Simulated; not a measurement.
**C$_{2}$H$_{7}$AlOSi: nudged elastic band**

System: C$_{2}$H$_{7}$AlOSi.
Method: RKS BLYP/def2-SVP.

It belongs to a series of runs on one base structure; here: band between the two ends. Figures and captions count atoms from 1; the log counts them from 0 in places.

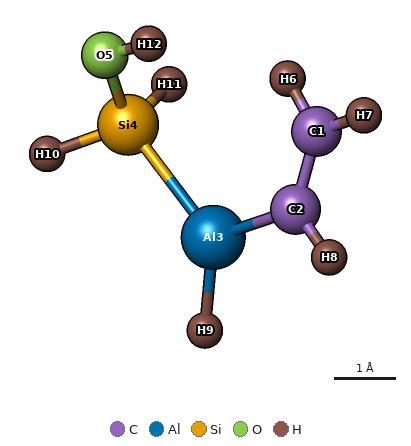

Figure 1. The structure as given in the input (ball-and-stick view, seen at a tilt; atoms are numbered from 1 in the order of the input). Sticks mark near contacts.

The input
```yaml
crystal:
  periodic: [false, false, false]
  atoms:
    - { symbol: C, position_ang: [-1.421871, 1.447599, -0.435146] }
    - { symbol: C, position_ang: [-1.081695, 0.553403, -1.39774] }
    - { symbol: Al, position_ang: [0.062116, -1.013905, -1.052159] }
    - { symbol: Si, position_ang: [1.238452, -1.127917, 1.140187] }
    - { symbol: O, position_ang: [1.758439, 0.418722, 1.640873] }
    - { symbol: H, position_ang: [-1.058318, 1.356727, 0.605878] }
    - { symbol: H, position_ang: [-2.086478, 2.312612, -0.61577] }
    - { symbol: H, position_ang: [-1.514274, 0.737706, -2.401301] }
    - { symbol: H, position_ang: [0.183337, -2.142013, -2.18153] }
    - { symbol: H, position_ang: [2.490372, -1.957754, 1.08371] }
    - { symbol: H, position_ang: [0.370978, -1.783249, 2.196111] }
    - { symbol: H, position_ang: [1.135942, 1.142769, 1.450887] }
basis:
  gaussian: { orbitals: def2-SVP }
hamiltonian:
  xc: blyp
neb:
  order_check: false
  images: 7
  f_tol: 0.05
  max_iterations: 60
  initial_path: idpp
  final_atoms:
    - { symbol: C, position_ang: [-1.93151104, 1.46971624, -0.53620705] }
    - { symbol: C, position_ang: [-1.29709638, 0.66372552, -1.42526308] }
    - { symbol: Al, position_ang: [0.24249605, -0.46232372, -0.95336644] }
    - { symbol: Si, position_ang: [1.24768662, -0.51876279, 1.32359142] }
    - { symbol: O, position_ang: [1.97753052, -2.03427585, 1.60535682] }
    - { symbol: H, position_ang: [-1.62104832, 1.5382612, 0.52224263] }
    - { symbol: H, position_ang: [-2.79596399, 2.10318752, -0.80920421] }
    - { symbol: H, position_ang: [-1.69708958, 0.66950318, -2.45907669] }
    - { symbol: H, position_ang: [0.89971156, -1.39219165, -2.0857062] }
    - { symbol: H, position_ang: [0.24266465, -0.37578095, 2.43193098] }
    - { symbol: H, position_ang: [2.23367987, 0.61597362, 1.52360199] }
    - { symbol: H, position_ang: [2.57594004, -2.33233231, 0.89609983] }
```

Run on 2 threads of Arm Neoverse V1, 24 GiB of memory available, shared host.

Command:
```bash
dft run input.yaml --threads 2 --pin off --max-ram 3072MiB --backend cpu --events-out ev --progress --plain --runs-dir out
```

The program's output
```
Engine: dft, aarch64-unknown-linux-gnu
Functional definition: BLYP
  parameter beta = 0.0042
  parameter a = 0.04918
  parameter b = 0.132
  parameter c = 0.2533
  parameter d = 0.349
  exchange = b88_x(beta = beta)
  correlation = lyp_c(a = a, b = b, c = c, d = d)
1254 factors; their error is unknown
mean field evaluation 1: about -18686.3693 eV, gradient 7.6e1 eV
mean field evaluation 2: about -18589.1853 eV, gradient 1.9e2 eV
mean field evaluation 4: about -18699.1459 eV, gradient 1.8e1 eV
mean field evaluation 8: about -18699.9325 eV, gradient 1.7e-1 eV
mean field evaluation 16: about -18699.8575 eV, gradient 1.4e-3 eV
mean field -18699.85746707 eV, -687.2070866961 hartree, gradient 4.9e-5 eV, S^2 0.000000; 0 other end points of the search recorded, 0 dependent functions left out
the calculation of the forces begins
reference -18699.85786391 eV, -687.2071012799 hartree; 27, 27 occupied and 86, 86 virtual orbitals, 1254 factors
1254 factors; their error is unknown
mean field evaluation 32: about -18699.8695 eV, gradient 2.1e-2 eV
mean field -18699.86948224 eV, -687.2075282456 hartree, gradient 7.1e-5 eV, S^2 0.000000; 0 other end points of the search recorded, 0 dependent functions left out
[... from here on the field's lines of each further geometry are left out, up to the last ...]
NEB iter   1: max|band force component| = 7.547e-1 eV/Å  barrier→ = 0.2250 eV  barrier← = 0.2370 eV  Δτ_max = 0.2000 Å  (261 SCF iters)
NEB iter   2: max|band force component| = 6.743e-1 eV/Å  barrier→ = 0.1183 eV  barrier← = 0.1303 eV  Δτ_max = 0.1506 Å  (215 SCF iters)
NEB iter   3: max|band force component| = 8.162e-1 eV/Å  barrier→ = 0.1029 eV  barrier← = 0.1149 eV  Δτ_max = 0.0759 Å  (207 SCF iters)
NEB iter   4: max|band force component| = 1.091e-1 eV/Å  barrier→ = 0.0459 eV  barrier← = 0.0580 eV  CI = image 3  Δτ_max = 0.0245 Å  (213 SCF iters)
NEB iter   5: max|band force component| = 9.690e-2 eV/Å  barrier→ = 0.0435 eV  barrier← = 0.0555 eV  CI = image 3  Δτ_max = 0.0759 Å  (221 SCF iters)
NEB iter   6: max|band force component| = 6.094e-2 eV/Å  barrier→ = 0.0393 eV  barrier← = 0.0513 eV  CI = image 3  Δτ_max = 0.0504 Å  (212 SCF iters)
the calculation of the forces begins
reference -18699.86447415 eV, -687.2073442017 hartree; 27, 27 occupied and 86, 86 virtual orbitals, 1254 factors
1254 factors; their error is unknown
mean field evaluation 608: about -18699.8187 eV, gradient 2.0e-1 eV
mean field -18699.81881488 eV, -687.2056662543 hartree, gradient 1.3e-5 eV, S^2 0.000000; 1 other end points of the search recorded, 0 dependent functions left out
the calculation of the forces begins
reference -18699.81920829 eV, -687.2056807119 hartree; 27, 27 occupied and 86, 86 virtual orbitals, 1254 factors
NEB iter   7: max|band force component| = 3.699e-2 eV/Å  barrier→ = 0.0387 eV  barrier← = 0.0507 eV  CI = image 3  Δτ_max = 0.0000 Å  (428 SCF iters)
```

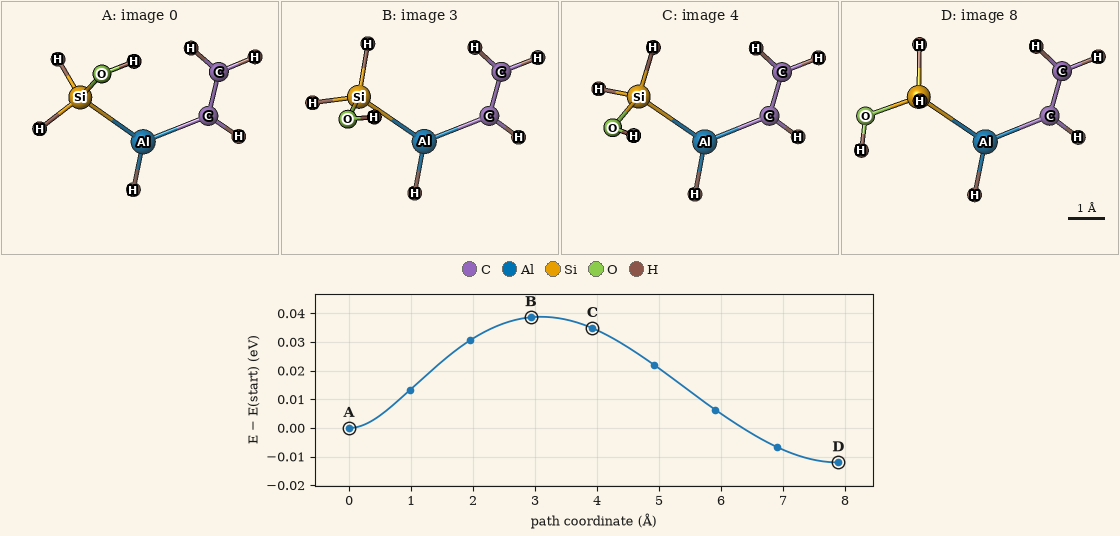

Figure 2. Images of the last band (counted from 0; ball-and-stick, seen at a tilt) above the energy along the path; the line is a cubic interpolation that uses the forces. The highest image is number 3, 0.039 eV above the start and 0.051 eV above the end (the climbing image); the end lies 0.012 eV below the start. The path is 7.89 Å long. The band converged in 7 iterations.

```
Total energy: -18699.81920829 eV, -687.2056807119 hartree
Atom 0 at    -2.174592     0.724309    -0.200002 Å, force     0.021255    -0.010409    -0.006413 eV/Å
Atom 1 at    -1.483872     0.237837    -1.262989 Å, force    -0.011059     0.000095    -0.017561 eV/Å
Atom 2 at     0.278736    -0.622415    -1.113128 Å, force    -0.006471    -0.001315     0.008911 eV/Å
Atom 3 at     1.497211    -0.698033     1.066502 Å, force     0.021479     0.027404    -0.015209 eV/Å
Atom 4 at     2.720302     0.493417     1.133546 Å, force    -0.009119    -0.010869    -0.004512 eV/Å
Atom 5 at    -1.776697     0.673688     0.829896 Å, force    -0.005904     0.003250     0.002673 eV/Å
Atom 6 at    -3.171569     1.193145    -0.294692 Å, force    -0.004372     0.006826     0.007581 eV/Å
Atom 7 at    -1.979591     0.335710    -2.250125 Å, force    -0.001285     0.002198     0.007978 eV/Å
Atom 8 at     0.946643    -1.214765    -2.442889 Å, force     0.008186    -0.001466    -0.004757 eV/Å
Atom 9 at     2.239010    -1.994718     1.228164 Å, force     0.004591    -0.002225     0.004206 eV/Å
Atom 10 at     0.576868    -0.597054     2.264661 Å, force    -0.008721     0.000744     0.012835 eV/Å
Atom 11 at     2.404551     1.413578     1.075058 Å, force    -0.008580    -0.014232     0.004267 eV/Å
Dipole moment:    -0.382568     0.278304    -0.043647 e Å
this run last wrote the band of iteration 7 to [file]
```

The last band as extended XYZ (Å, eV, eV/Å)
```
12
Properties=species:S:1:pos:R:3:forces:R:3 image=0 energy=-18699.85747
C    -1.4219    1.4476   -0.4351    0.0013   0.0007  -0.0026
C    -1.0817    0.5534   -1.3977   -0.0011   0.0030   0.0044
Al    0.0621   -1.0139   -1.0522    0.0019  -0.0015   0.0045
Si    1.2385   -1.1279    1.1402    0.0045   0.0031  -0.0004
O     1.7584    0.4187    1.6409   -0.0030  -0.0119  -0.0016
H    -1.0583    1.3567    0.6059    0.0013  -0.0015   0.0027
H    -2.0865    2.3126   -0.6158   -0.0015  -0.0002  -0.0008
H    -1.5143    0.7377   -2.4013   -0.0010   0.0003  -0.0044
H     0.1833   -2.1420   -2.1815    0.0000  -0.0008  -0.0015
H     2.4904   -1.9578    1.0837   -0.0014  -0.0004   0.0003
H     0.3710   -1.7832    2.1961    0.0010   0.0007  -0.0002
H     1.1359    1.1428    1.4509   -0.0020   0.0086  -0.0005
12
Properties=species:S:1:pos:R:3:forces:R:3 image=1 energy=-18699.84427
C    -1.7055    1.2391   -0.3294    0.0231  -0.0060   0.0303
C    -1.2065    0.4848   -1.3416   -0.0235   0.0213  -0.0182
Al    0.1451   -0.9245   -1.0818   -0.0006  -0.0018   0.0048
Si    1.3397   -1.0215    1.1041    0.0025  -0.0008  -0.0092
O     2.1242    0.4645    1.4110   -0.0033   0.0043  -0.0036
H    -1.3582    1.1256    0.7148    0.0029   0.0014  -0.0009
H    -2.4918    2.0033   -0.4725    0.0022   0.0017  -0.0123
H    -1.6393    0.6805   -2.3435    0.0092  -0.0106  -0.0016
H     0.4495   -1.9181   -2.3001   -0.0035  -0.0061   0.0005
H     2.4438   -2.0390    1.1185    0.0069   0.0021  -0.0010
H     0.4180   -1.4008    2.2455   -0.0022  -0.0079   0.0050
H     1.5580    1.2509    1.3091   -0.0137   0.0024   0.0062
12
Properties=species:S:1:pos:R:3:forces:R:3 image=2 energy=-18699.82681
C    -1.9668    1.0039   -0.2640    0.0283  -0.0070   0.0346
C    -1.3472    0.3847   -1.3010   -0.0348   0.0212  -0.0255
Al    0.2143   -0.7951   -1.0949    0.0044  -0.0038   0.0090
Si    1.4289   -0.8783    1.0851    0.0161   0.0106  -0.0136
O     2.4552    0.4781    1.2536   -0.0136   0.0004  -0.0097
H    -1.6125    0.9003    0.7783    0.0008   0.0003   0.0015
H    -2.8629    1.6400   -0.3873   -0.0013   0.0034  -0.0114
H    -1.7988    0.5538   -2.2996    0.0114  -0.0076  -0.0041
H     0.7080   -1.6223   -2.3744   -0.0002  -0.0058  -0.0017
H     2.3590   -2.0542    1.1650    0.0058  -0.0049   0.0021
H     0.4960   -1.0066    2.2712   -0.0075  -0.0031   0.0111
H     2.0038    1.3403    1.2019   -0.0093  -0.0037   0.0078
12
Properties=species:S:1:pos:R:3:forces:R:3 image=3 energy=-18699.81881
C    -2.1746    0.7243   -0.2000    0.0213  -0.0104  -0.0064
C    -1.4839    0.2378   -1.2630   -0.0111   0.0001  -0.0176
Al    0.2787   -0.6224   -1.1131   -0.0065  -0.0013   0.0089
Si    1.4972   -0.6980    1.0665    0.0215   0.0274  -0.0152
O     2.7203    0.4934    1.1335   -0.0091  -0.0109  -0.0045
H    -1.7767    0.6737    0.8299   -0.0059   0.0032   0.0027
H    -3.1716    1.1931   -0.2947   -0.0044   0.0068   0.0076
H    -1.9796    0.3357   -2.2501   -0.0013   0.0022   0.0080
H     0.9466   -1.2148   -2.4429    0.0082  -0.0015  -0.0048
H     2.2390   -1.9947    1.2282    0.0046  -0.0022   0.0042
H     0.5769   -0.5971    2.2647   -0.0087   0.0007   0.0128
H     2.4046    1.4136    1.0751   -0.0086  -0.0142   0.0043
12
Properties=species:S:1:pos:R:3:forces:R:3 image=4 energy=-18699.82261
C    -2.3356    0.4085   -0.1323    0.0214  -0.0049  -0.0103
C    -1.5856    0.0965   -1.2205   -0.0004  -0.0154  -0.0177
Al    0.3129   -0.4082   -1.1249   -0.0097   0.0155   0.0080
Si    1.5480   -0.4984    1.0439    0.0349   0.0090  -0.0016
O     2.9413    0.4878    1.0369   -0.0115  -0.0048  -0.0056
H    -1.9163    0.3995    0.8901   -0.0065   0.0016   0.0021
H    -3.4033    0.6882   -0.1994   -0.0064   0.0042   0.0090
H    -2.1062    0.1365   -2.1989   -0.0054   0.0010   0.0117
H     1.0837   -0.7309   -2.4912    0.0098   0.0034  -0.0073
H     2.0878   -1.8822    1.2815   -0.0075  -0.0057   0.0001
H     0.6732   -0.1921    2.2410   -0.0108   0.0104   0.0122
H     2.7771    1.4396    0.9078   -0.0077  -0.0143  -0.0007
12
Properties=species:S:1:pos:R:3:forces:R:3 image=5 energy=-18699.83537
C    -2.4182    0.0946   -0.0676    0.0200  -0.0022   0.0111
C    -1.6431    0.0006   -1.1784   -0.0126  -0.0129  -0.0169
Al    0.3147   -0.1706   -1.1286   -0.0041   0.0144   0.0053
Si    1.5659   -0.3165    1.0254    0.0318  -0.0051   0.0089
O     3.0978    0.4296    0.9563   -0.0116   0.0000  -0.0107
H    -1.9896    0.0781    0.9508    0.0005   0.0012  -0.0008
H    -3.5186    0.1943   -0.1086   -0.0096   0.0013  -0.0021
H    -2.1795    0.0304   -2.1485    0.0019  -0.0037   0.0052
H     1.1131   -0.2069   -2.5170    0.0102   0.0095  -0.0074
H     1.8789   -1.7528    1.3493   -0.0109  -0.0030  -0.0033
H     0.7643    0.1949    2.2034   -0.0123   0.0150   0.0141
H     3.0912    1.3689    0.6975   -0.0033  -0.0146  -0.0033
12
Properties=species:S:1:pos:R:3:forces:R:3 image=6 energy=-18699.85111
C    -2.4443   -0.1907   -0.0364    0.0366  -0.0045   0.0287
C    -1.6744   -0.0490   -1.1455   -0.0328  -0.0097  -0.0233
Al    0.2873    0.0644   -1.1033   -0.0012   0.0090   0.0031
Si    1.5637   -0.1657    1.0261    0.0130  -0.0134   0.0129
O     3.1922    0.3103    0.8703    0.0002   0.0047  -0.0120
H    -2.0065   -0.2627    0.9760   -0.0057   0.0027   0.0013
H    -3.5483   -0.2413   -0.0695   -0.0071  -0.0012  -0.0111
H    -2.2208    0.0146   -2.1085    0.0103  -0.0005   0.0007
H     1.0685    0.3257   -2.4786    0.0072   0.0101  -0.0038
H     1.6424   -1.6065    1.4542   -0.0105   0.0002  -0.0032
H     0.8887    0.5551    2.1743   -0.0090   0.0145   0.0117
H     3.3285    1.1903    0.4750   -0.0011  -0.0118  -0.0050
12
Properties=species:S:1:pos:R:3:forces:R:3 image=7 energy=-18699.86408
C    -2.4316   -0.4682   -0.0531    0.0332   0.0002   0.0124
C    -1.6951   -0.0763   -1.1240   -0.0220  -0.0053  -0.0132
Al    0.2364    0.2779   -1.0413   -0.0042   0.0037  -0.0007
Si    1.5543   -0.0150    1.0525    0.0015  -0.0056   0.0093
O     3.2239    0.1751    0.7704    0.0067   0.0057  -0.0095
H    -1.9793   -0.6275    0.9429   -0.0101  -0.0018   0.0021
H    -3.5208   -0.6518   -0.1038   -0.0035  -0.0012  -0.0056
H    -2.2515    0.0521   -2.0744    0.0070   0.0009   0.0019
H     0.9804    0.8000   -2.3638    0.0026   0.0057   0.0002
H     1.4276   -1.4028    1.6181   -0.0070  -0.0002   0.0000
H     1.0700    0.9107    2.1504   -0.0024   0.0083   0.0043
H     3.4628    0.9704    0.2602   -0.0017  -0.0103  -0.0013
12
Properties=species:S:1:pos:R:3:forces:R:3 image=8 energy=-18699.86948
C    -2.2079    1.1328    0.1538   -0.0056  -0.0022   0.0036
C    -1.5936    0.7781   -1.0035    0.0000  -0.0042  -0.0018
Al    0.1648   -0.0965   -1.0677   -0.0012   0.0030   0.0002
Si    1.5038   -0.6243    0.9637    0.0042   0.0007   0.0004
O     2.5084   -1.9710    0.6707   -0.0005  -0.0029   0.0036
H    -1.7539    0.9436    1.1435    0.0037   0.0010  -0.0006
H    -3.1967    1.6274    0.1827    0.0003   0.0010  -0.0009
H    -2.1433    1.0108   -1.9375    0.0028   0.0030  -0.0006
H     0.7844   -0.4892   -2.4962   -0.0007  -0.0014   0.0009
H     0.6717   -1.0290    2.1481   -0.0031  -0.0012   0.0000
H     2.3078    0.5756    1.4261   -0.0005   0.0015  -0.0015
H     3.0315   -1.9137   -0.1497    0.0006   0.0017  -0.0033
```

Summary

- outcome: converged
- highest image above the start: 0.039 eV
- highest image above the end: 0.051 eV
- wall time: 2.3 min (CPU time 4.5 min)
- peak memory: 0.15 GiB

Remarks

Whether the highest image is a saddle point, and of what order, was not checked.
